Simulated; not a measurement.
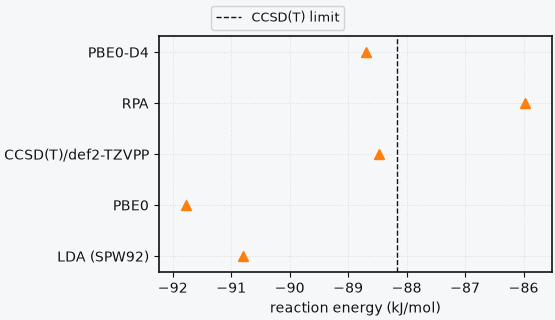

Electronic reaction energy of C₂H₈B₂O (BCB(C)O) + NH₃ (N) → CH₆BNO (CB(N)O) + CH₅B (BC) (SMILES in brackets) at several levels (functionals in def2-TZVPP unless a basis is named), isolated molecules at PBE0-D4 triple-zeta geometries, minima by their frequencies, no zero-point or thermal terms. The line is frozen-core CCSD(T) at the basis limit (MP2 extrapolated from triple and quadruple zeta, plus CCSD(T) less MP2 in a smaller set). RPA holds a correlation term that converges slowly with the basis, so part of the distance to the limit is basis error. No dispersion term is added to PBE0. The distance of CCSD(T)/def2-TZVPP to the limit includes basis error.

> Which level comes closest to the line (CCSD(T) limit), and which misses most?

Closest CCSD(T)/def2-TZVPP (−88.5 kJ/mol), against −88.2 kJ/mol; farthest PBE0 (−91.8 kJ/mol).

> Give the values.

| level | kJ/mol | less CCSD(T) limit |
| --- | --- | --- |
| PBE0-D4 | −88.7 | −0.5 |
| RPA | −86.0 | 2.2 |
| CCSD(T)/def2-TZVPP | −88.5 | −0.3 |
| PBE0 | −91.8 | −3.6 |
| LDA (SPW92) | −90.8 | −2.6 |
| CCSD(T) limit | −88.2 | 0.0 |

Note: one conformer of each flexible molecule.
